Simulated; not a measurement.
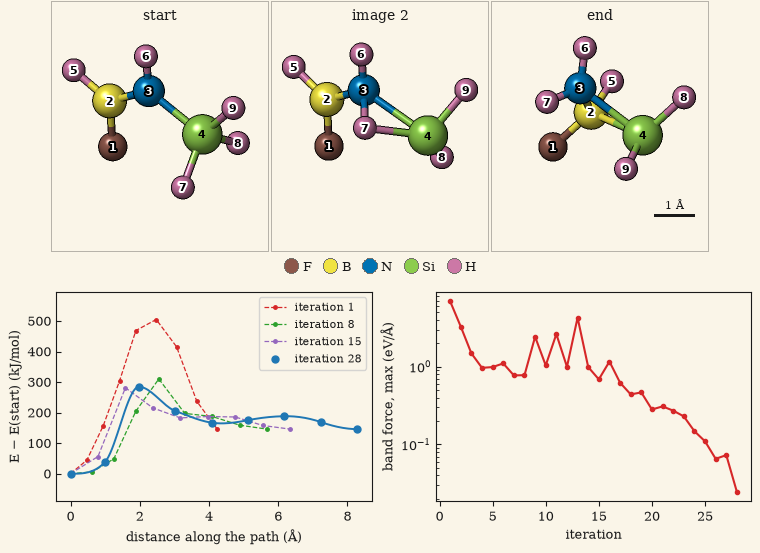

NEB run on BSiNH5F. Images are numbered from 0 (start) to 8 (end). The plot follows the band through its iterations. The picture is a ball-and-stick view, seen at a tilt.

These are results of an electronic-structure code, RKS PBE-D4/6-31G*, not measurements. Settings: 7 movable images; climbing image; force threshold 0.03 eV/Å; iteration limit 60; starting path through a guess of the saddle point.

**Judge this run.**

The run is converged, with reservations. The band converged in 28 iterations. The largest component of the band force went from 6.9 to 0.025 eV/Å. The climbing image converged on the top of the path. Its vibrational analysis gives one imaginary mode (1271i cm⁻¹), as a transition state must have. The first iteration put the highest image at 504.8 kJ/mol. Forward barrier 284.6 kJ/mol, backward barrier 138.6 kJ/mol, with image 2 at the top; the reaction energy is +145.9 kJ/mol.

The run took roughly 5 core-minutes on a shared host.
